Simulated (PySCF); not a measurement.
# C₇H₁₅OP (SMILES C=CCP(C)CCCO): what the fields show

Input

```
{"job": {"kind": "nmr", "xc": "PBE0", "basis": "pcSseg-1"}, "charge": 0, "multiplicity": 1}
C      3.776163    -0.071869    -1.212148
C      3.046221    -0.134106    -0.112766
C      1.762042     0.592432     0.078861
P      0.295934    -0.530623    -0.251827
C      0.451714    -1.628221     1.234283
C     -0.999253     0.641917     0.410232
C     -2.411490     0.108132     0.192259
C     -2.793986     0.155123    -1.287156
O     -2.866671     1.467330    -1.790145
H      3.482981     0.540626    -2.048892
H      4.692410    -0.626187    -1.321980
H      3.363006    -0.759587     0.712146
H      1.682514     1.415684    -0.635162
H      1.681124     0.986835     1.096311
H     -0.464262    -2.204657     1.349818
H      0.636626    -1.053553     2.141206
H      1.271301    -2.324847     1.070030
H     -0.817480     0.826623     1.473218
H     -0.893091     1.586147    -0.130686
H     -2.488227    -0.922966     0.542876
H     -3.125347     0.709614     0.765703
H     -2.021996    -0.342629    -1.879913
H     -3.749494    -0.368135    -1.441038
H     -3.522473     1.956680    -1.280740
```

Launched as:

```sh
OMP_NUM_THREADS=1 python probes_run.py task.json out
```

Geometry: GFN2-xTB.

Level of theory: PBE0/pcSseg-1, SCF density, gas phase, non-relativistic in PySCF.

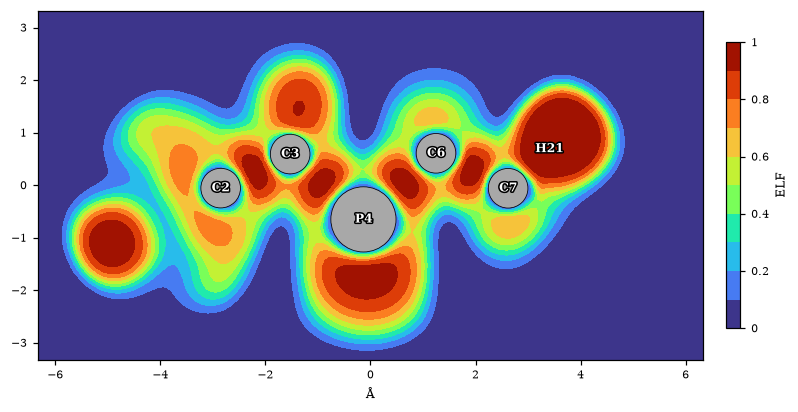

Figure 1. Electron localisation function on the plane of atoms P4, C6 and C7. Grey discs cover the atomic cores.

**What does the map show?**

The plane passes through C, P and H nuclei. C–P (1.88 Å): the ELF peaks at about 0.95 between the atoms; a shared electron pair. C–C (1.49 Å): the ELF peaks at about 0.95 between the atoms; localised, covalent bonding. C–C (1.53 Å): the ELF peaks at about 0.95 between the atoms, as expected for a shared electron pair. C–H (1.10 Å): the ELF climbs to about 1 towards the hydrogen, as it does in any bond to H (a covalent bond by its length). The ELF also peaks beside P4, away from the bonds: lone-pair regions.

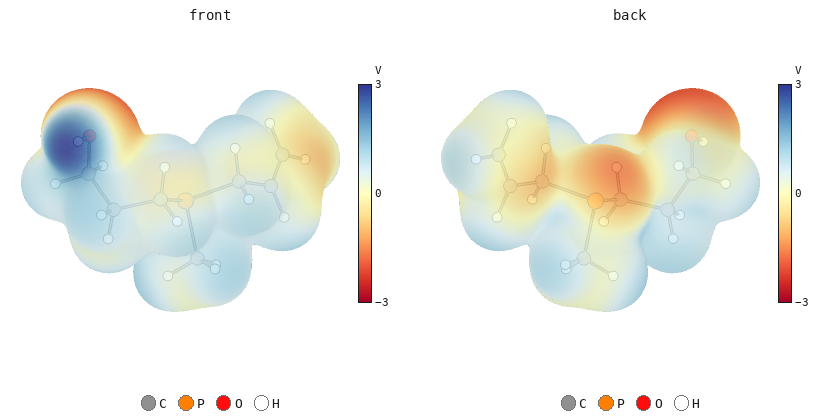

Figure 2. The electrostatic potential painted on the density surface at 0.004 e/bohr³, seen from the front and from behind; red is negative and blue positive.

**Which sites attract a positive test charge, and which a negative one?**

A positive charge is drawn to the negative regions and a negative charge to the positive ones. The most negative region (about −2.0 V, or −46 kcal/mol for a unit charge) lies over O9, the most positive (about +2.7 V, or +62 kcal/mol for a unit charge) over H24. O9 is a likely acceptor of a hydrogen bond.

**What dipole moment does the calculation give?**

Its dipole moment is 2.61 D.

Run time: the PBE0/pcSseg-1 NMR shielding run behind this (24 atoms in its input) took 3.1 min of wall time on one thread (processor not recorded).
